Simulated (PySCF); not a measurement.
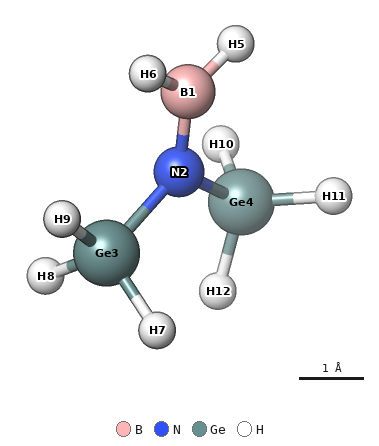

The input geometry (ball-and-stick view, seen at a tilt; atoms are numbered from 1 in the order of the input). Sticks mark near contacts. Bond lengths as drawn: B–H 1.17 to 1.18 Å, B–N 1.40 Å, Ge–H 1.49 to 1.50 Å and Ge–N 1.84 to 1.85 Å.

**NMR shielding calculation, with input and output: Ge$_{2}$BNH$_{8}$**

Ge$_{2}$BNH$_{8}$, computed with GIAO PBE0/pcSseg-1 NMR shielding, non-relativistic, gas phase (PySCF 2.14.0).

The geometry comes from this level: GFN2-xTB. Figures and captions count atoms from 1; the log counts them from 0 in places.

### Input
```
{"job": {"kind": "nmr", "xc": "PBE0", "basis": "pcSseg-1"}, "charge": 0, "multiplicity": 1}
B     -0.348169     1.637755    -0.488884
N     -0.092422     0.320004    -0.095044
Ge    -1.403742    -0.941520     0.197774
Ge     1.644860    -0.260298     0.156019
H      0.555698     2.371282    -0.656197
H     -1.458284     1.987572    -0.645931
H     -1.272905    -1.445364     1.609038
H     -1.172763    -2.097089    -0.737517
H     -2.736133    -0.308094    -0.034778
H      2.407627    -0.133806    -1.128591
H      2.303265     0.569236     1.217750
H      1.574164    -1.700364     0.580336
```

The first line tells a small driver script what to run in PySCF; the rest is the geometry in Å.

Launch command:
```bash
OMP_NUM_THREADS=1 python <driver script> task.json out
```

### Output
```
coarse grid: 44912 points
cycle   1  E = -4237.2505611554  dE = -1.176e+00  |g| = 1.236e+00  |ddm| = 3.255e+00
cycle   2  E = -4237.1709725220  dE =  7.959e-02  |g| = 1.323e+00  |ddm| = 1.244e+00
cycle   3  E = -4237.3442128383  dE = -1.732e-01  |g| = 2.440e-01  |ddm| = 8.534e-01
cycle   4  E = -4237.3549917418  dE = -1.078e-02  |g| = 9.715e-02  |ddm| = 2.107e-01
cycle   5  E = -4237.3567147468  dE = -1.723e-03  |g| = 5.675e-03  |ddm| = 6.861e-02
cycle   6  E = -4237.3567218477  dE = -7.101e-06  |g| = 1.627e-03  |ddm| = 7.150e-03
final grid: 91256 points
cycle   7  E = -4237.3566845115  dE = -1.365e-07  |g| = 1.565e-03  |ddm| = 3.616e-03
cycle   8  E = -4237.3566845211  dE = -9.579e-09  |g| = 1.669e-03  |ddm| = 3.283e-03
cycle   9  E = -4237.3566852598  dE = -7.388e-07  |g| = 1.918e-04  |ddm| = 1.578e-03
cycle  10  E = -4237.3566852632  dE = -3.346e-09  |g| = 1.564e-05  |ddm| = 1.050e-04
cycle  11  E = -4237.3566852632  dE = -4.729e-11  |g| = 7.142e-06  |ddm| = 2.016e-05
```

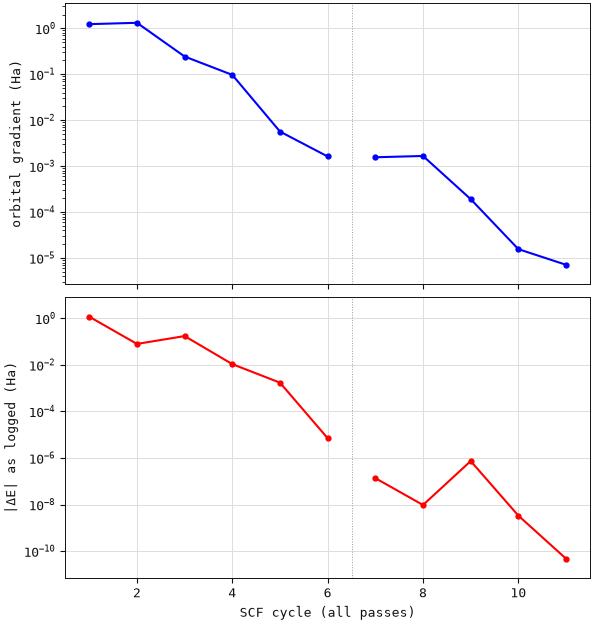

Convergence of the self-consistent field: orbital gradient and size of the energy change against the SCF cycle. The dotted line marks the change from a coarse to the final integration grid. The first 6 cycles use a coarse grid, the final grid takes over at cycle 7, and the field converges after 11 cycles in all.

```
converged SCF energy = -4237.3566852632

GIAO shielding tensors (ppm)
atom      isotropic    diamagn.    paramagn.     s11        s22        s33       span
  0 B       52.425     196.558    -144.133     17.021     32.640    107.613     90.593
  1 N      161.059     333.976    -172.917     38.278    166.073    278.826    240.548
  2 Ge    1431.213    2755.984   -1324.771   1263.943   1388.776   1640.920    376.977
  3 Ge    1464.168    2756.066   -1291.898   1369.527   1378.700   1644.277    274.750
  4 H       26.332      31.433      -5.101     23.454     25.115     30.428      6.974
  5 H       26.264      31.500      -5.236     23.550     25.283     29.959      6.410
  6 H       26.977      29.187      -2.210     20.130     23.219     37.581     17.452
  7 H       26.973      29.174      -2.202     20.145     23.175     37.597     17.452
  8 H       27.015      29.264      -2.249     20.453     22.169     38.425     17.972
  9 H       27.021      29.220      -2.200     20.282     22.283     38.497     18.215
 10 H       27.013      29.206      -2.192     20.279     22.272     38.489     18.210
 11 H       27.133      29.317      -2.184     19.603     24.770     37.026     17.423
```

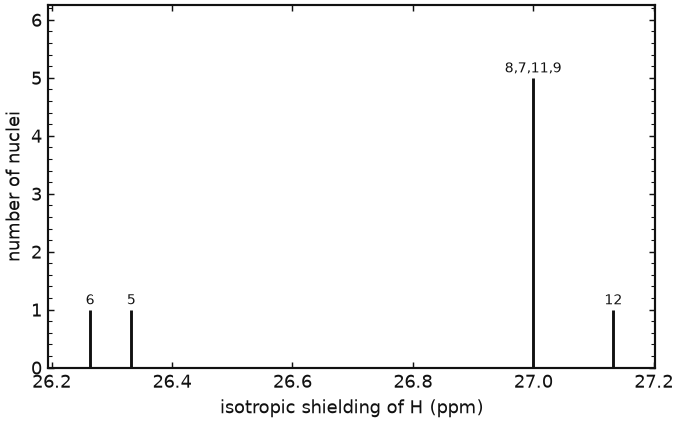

Isotropic shieldings of the hydrogen nuclei in this fixed geometry, labelled by atom number; shielding grows to the right, so chemical shift grows to the left. The least shielded is H6 (26.3 ppm), the most shielded H12 (27.1 ppm).

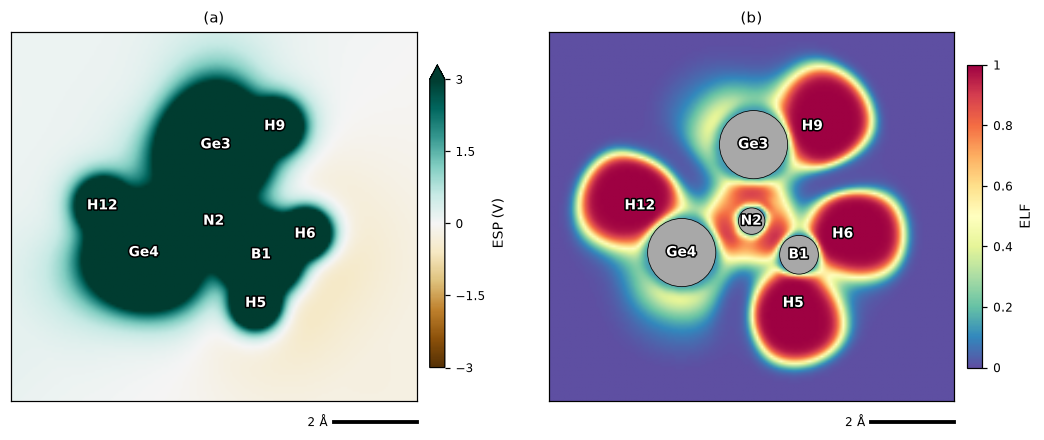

(a) electrostatic potential; (b) ELF on the plane of atoms N2, Ge4 and H12. Grey discs, where drawn, cover atomic cores. Atoms in the plane: B, N, Ge and H. B–N (1.40 Å): the ELF peaks at about 0.90 between the atoms (a polar covalent bond). Ge–N (1.84 Å): the ELF peaks at about 0.90 in the valence shell of N, 0.7 Å from its nucleus, and is about 0.50 at the midpoint. Ge–H (1.49 Å): the ELF climbs to about 1 towards the hydrogen.

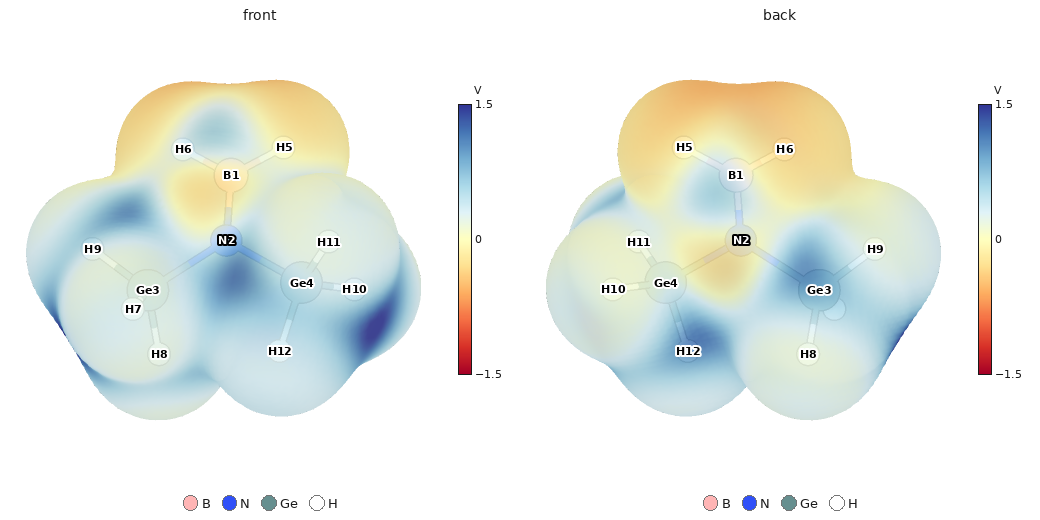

The molecular electrostatic potential painted on the density surface at 0.002 e/bohr³, seen at a tilt and from behind; the colour scale runs from red (negative) to blue (positive). Its dipole moment is 1.46 D.

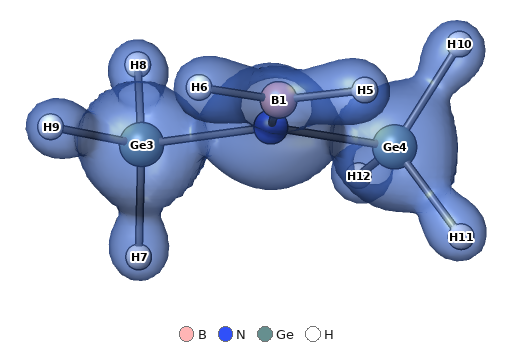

Isosurface of the electron density at 0.8 e/Å³ (blue), seen from the side. At this value the surface is in one piece. On the grid the lowest density along these lines, outside the cores, is 1.5 e/Å³ (B–N, 1.40 Å), 0.92 e/Å³ (Ge–N, 1.84 Å), 1.3 e/Å³ (B–H, 1.17 Å) and 0.97 e/Å³ (Ge–H, 1.49 Å).

### Key numbers

| quantity | value |
| --- | --- |
| outcome | converged |
| total energy | −4237.356685 hartree |
| HOMO | −8.13 eV |
| LUMO | −0.18 eV |
| dipole moment | 1.46 D |
| isotropic shielding, B | 52.4 ppm |
| isotropic shielding, N | 161.1 ppm |
| isotropic shielding, Ge | 1431.2 to 1464.2 ppm |
| isotropic shielding, H | 26.3 to 27.1 ppm |
| hardware | 1 CPU thread, shared host |
| wall time | 25 s |
| peak memory | 0.72 GiB |

Spin–orbit coupling is left out, which matters for the heavy atoms.

Hardware used: one thread of Arm Neoverse V2. The machine was shared with other jobs.
